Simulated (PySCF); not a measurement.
Run report: CH₅N₃Si, core-level calculation

System: CH₅N₃Si, SMILES N#C[SiH](N)N.
Method: delta-SCF UKS SCAN, pcX-2 on the ionised atom, pcseg-1 elsewhere, spin-free X2C (PySCF 2.14.0).

Figures and captions count atoms from 1; the log counts them from 0 in places.

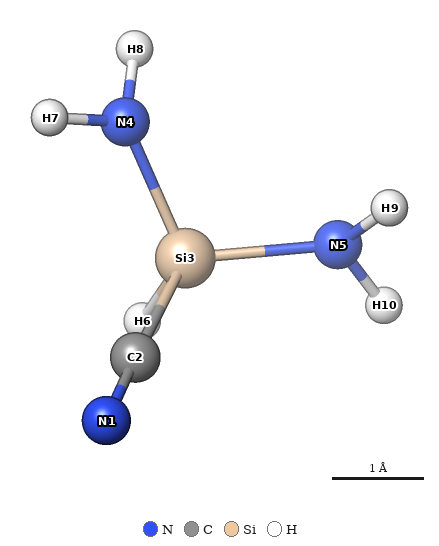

**Figure 1.** The structure (ball-and-stick view, seen at a tilt; atoms are numbered from 1 in the order of the input). Bond lengths as drawn: C–N 1.16 Å, C–Si 1.88 Å, H–N 1.01 Å, H–Si 1.49 Å and N–Si 1.71 Å.

Summary

```csv
quantity,value
outcome,converged
hardware,"1 CPU thread, shared host"
wall time,26 s
peak memory,0.44 GiB
```

Input
```
{"job": {"kind": "xps"}, "charge": 0, "multiplicity": 1}
N     -0.542237     2.918095    -0.166394
C     -0.318932     1.800711     0.051090
Si     0.090086     0.001141     0.408557
N     -1.319146    -0.801728    -0.140676
N      1.458731    -0.612695    -0.411053
H      0.447375    -0.022897     1.855467
H     -2.215511    -0.329327    -0.136567
H     -1.415342    -1.806298    -0.049186
H      1.484848    -0.660955    -1.423284
H      2.383475    -0.507070    -0.010715
```

The first line tells a small driver script what to run in PySCF; the rest is the geometry in Å.

Launched with:
```bash
OMP_NUM_THREADS=1 python <driver script> task.json out
```

Log
```
ground state, core basis on atom 0 (N), 130 functions
  cycle   1  E = -495.34901786  |g| = 6.71e-01
  cycle   2  E = -495.12388404  |g| = 1.18e+00
  cycle   3  E = -495.41573414  |g| = 3.76e-01
  cycle   4  E = -495.44662376  |g| = 7.85e-02
  cycle   5  E = -495.44807297  |g| = 1.99e-02
  cycle   6  E = -495.44817070  |g| = 3.38e-03
  cycle   7  E = -495.44817612  |g| = 1.33e-03
  cycle   8  E = -495.44817532  |g| = 6.37e-04
  cycle   9  E = -495.44817584  |g| = 2.00e-04
  E(ground) = -495.48972046 Eh
hole in N 1s of atom 0
  cycle   1  E = -479.86123536  |g| = 1.84e+00
[... 65 cycles left out ...]
  cycle   1  E = -479.86170722  |g| = 1.86e+00
  cycle   2  E = -479.29675511  |g| = 2.01e+00
  cycle   3  E = -480.45526284  |g| = 5.03e-01
  cycle   4  E = -480.34479036  |g| = 6.56e-01
  cycle   5  E = -480.55280998  |g| = 1.12e-01
  cycle   6  E = -480.55763167  |g| = 5.09e-02
  cycle   7  E = -480.55880347  |g| = 8.72e-03
  cycle   8  E = -480.55884469  |g| = 2.83e-03
  cycle   9  E = -480.55884972  |g| = 8.58e-04
  cycle  10  E = -480.55885018  |g| = 2.53e-04
  E(ion) = -480.59960896 Eh   <S^2> = 0.7639   hole on atom = 1.000   binding energy = 405.190 eV
```

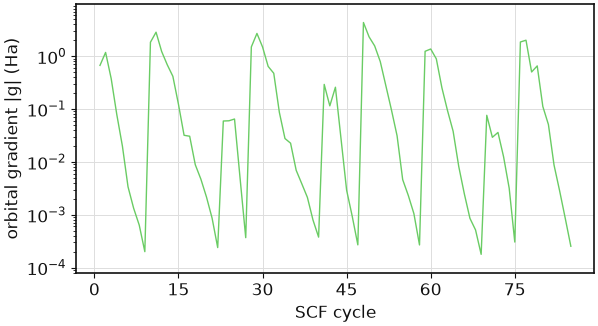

**Figure 2.** Convergence of the self-consistent field: orbital gradient |g| against the SCF cycle. All cycles printed in the log are drawn one after another.

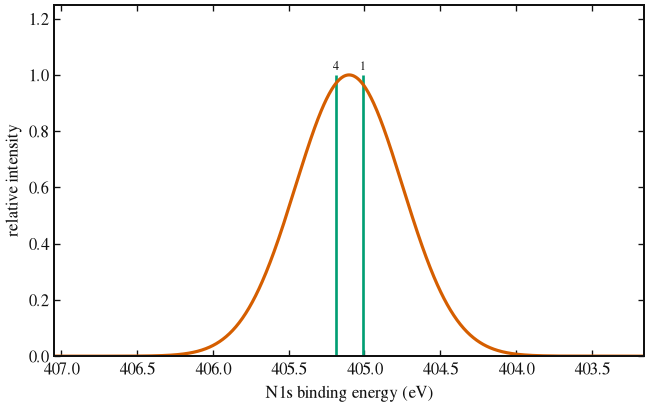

**Figure 3.** N1s binding energies by ΔSCF of the atoms computed, labelled by atom number, with a Gaussian envelope of 0.8 eV full width. They run from 405.01 eV (atom 1) to 405.19 eV (atom 4).

Hardware used: one thread of Arm Neoverse V2. The machine was shared with other jobs.
